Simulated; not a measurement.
| atom | x (Å) | y (Å) | z (Å) |
| --- | --- | --- | --- |
| C | -0.9408 | 1.0253 | -2.7560 |
| C | 0.4252 | 1.0452 | -2.0961 |
| C | 1.3601 | 0.0146 | -2.7010 |
| O | 0.2779 | 0.7842 | -0.7191 |
| Sn | 0.8114 | 2.0381 | 0.7250 |
| O | 0.1911 | 0.8707 | 2.1768 |
| C | -0.4180 | -0.4032 | 2.0581 |
| C | 0.6477 | -1.4789 | 1.9601 |
| C | -1.3211 | -0.6041 | 3.2586 |
| H | -0.8638 | 1.2197 | -3.8289 |
| H | -1.4083 | 0.0481 | -2.6114 |
| H | -1.5925 | 1.7821 | -2.3138 |
| H | 0.8680 | 2.0448 | -2.2575 |
| H | 1.4912 | 0.1814 | -3.7733 |
| H | 2.3411 | 0.0573 | -2.2227 |
| H | 0.9526 | -0.9885 | -2.5515 |
| H | -1.0235 | -0.4392 | 1.1428 |
| H | 1.2992 | -1.4440 | 2.8374 |
| H | 0.1953 | -2.4725 | 1.9034 |
| H | 1.2543 | -1.3316 | 1.0637 |
| H | -2.0727 | 0.1862 | 3.3078 |
| H | -1.8348 | -1.5675 | 3.2026 |
| H | -0.7348 | -0.5754 | 4.1807 |

Geometry: PBE0-D4/def2-TZVP; core potentials replace the inner electrons of Sn.

Theory: RKS PBE0-D4/def2-TZVPP.

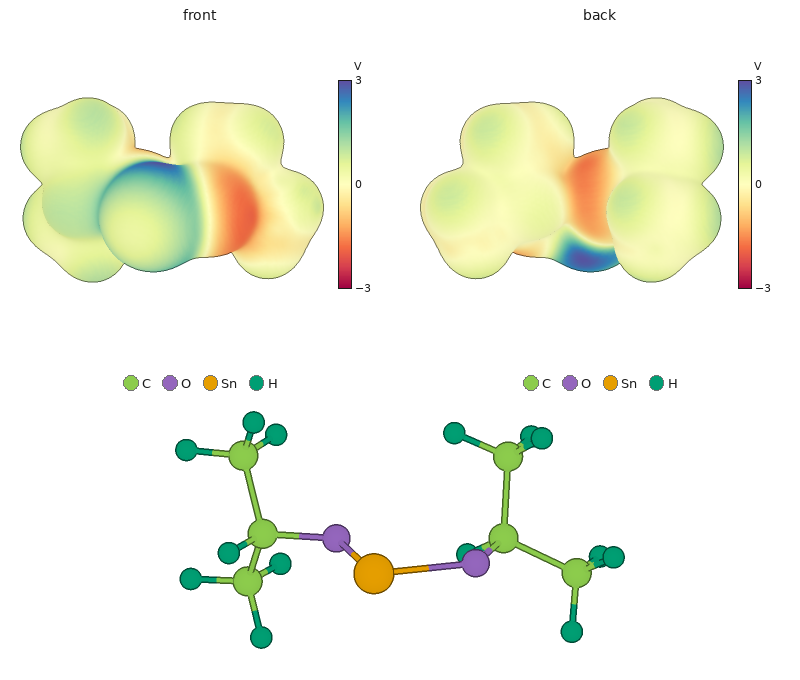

C6H14O2Sn. The molecular electrostatic potential painted on the density surface at 0.004 e/bohr³, seen from the front and from behind; red is negative and blue positive. The bare structure is drawn below in the same view.

Describe the electrostatic potential map.

Answer. The most negative region (about −1.8 V) lies over O6, the most positive (about +2.8 V) over Sn5. O6 is a likely acceptor of a hydrogen bond.

Cost: the PBE0-D4/def2-TZVPP single point behind this (23 atoms in its input) took 4.3 s on one NVIDIA H100 GPU, with 4 threads of AMD EPYC 7R13. Command: `dft run in.yaml --threads 4 --pin off --events-out ev --progress --plain --max-ram 46080MiB --backend cuda --devices 0, --max-vram 37GiB`. The host and GPU were shared, and the program was a development build.
